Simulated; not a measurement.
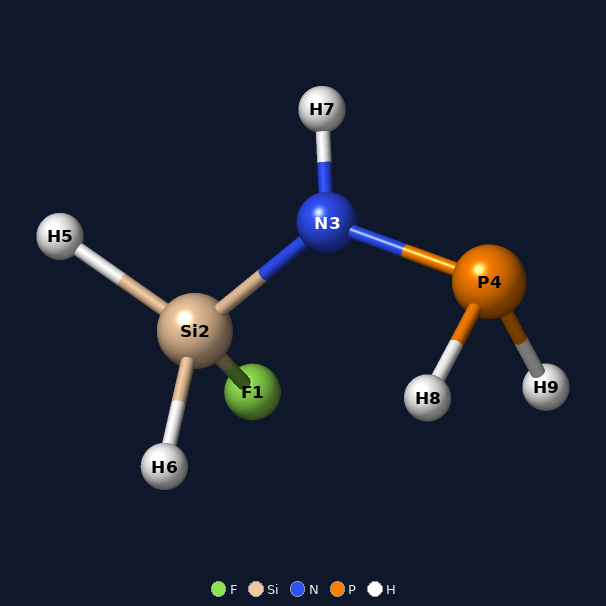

Sticks follow a distance rule. Harmonic vibrations computed with RKS PBE0-D4/def2-TZVP at a stationary point of the same level.

**Minimum or transition state?**

A minimum: no imaginary frequency, and the lowest mode lies at 69 cm⁻¹.

**How many vibrational modes are there, and where do they lie?**

21 modes: 69, 131, 199, 327, 390, 597, 723, 785, 865, 926, 931, 943, 945, 985, 1148, 1280, 2252, 2266, 2371, 2383, 3633 cm⁻¹.

Cost: the PBE0-D4/def2-TZVP vibrational analysis behind this (9 atoms in its input) needed 2.3 min on 2 threads of Arm Neoverse V1. The host was shared, so the time is rough. The program was a development build.
